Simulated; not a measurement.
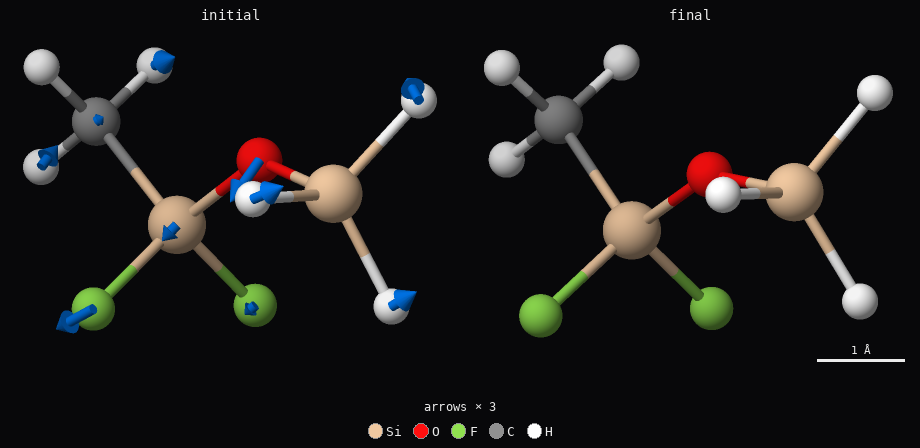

The structure of CH₆F₂OSi₂ before (left) and after (right) a relaxation, at one scale. The blue arrows give the displacements, magnified 3 times.

A ball-and-stick model, seen from a free direction.



All numbers below come from RKS PBE0-D4/def2-TZVP. Settings: force threshold 0.005 eV/Å; at most 200 steps.

### What changed between the two?

Over 13 accepted moves (14 points after the start) the energy falls by 1.99 kJ/mol. Largest force component: 0.6 eV/Å at the start, 0.0043 eV/Å at the end. The line search rejected the trial step at point 13 of the run, counted from 0. The atom that moves furthest after the best rigid fit is an F atom (0.22 Å). By element the largest moves are F 0.22 Å, O 0.21 Å, H 0.17 Å, Si 0.09 Å, C 0.04 Å. Some distances before and after: O–Si 1.663 → 1.643 Å, O–Si 1.627 → 1.608 Å. Bond angles that change, for instance: Si–O–Si 138.4° → 149.2°.

The PBE0-D4/def2-TZVP relaxation behind this (12 atoms in its input) needed 15 s of wall time on one NVIDIA H100 GPU, with 4 threads of AMD EPYC 7R13. The host and GPU were shared, and the program was a development build.
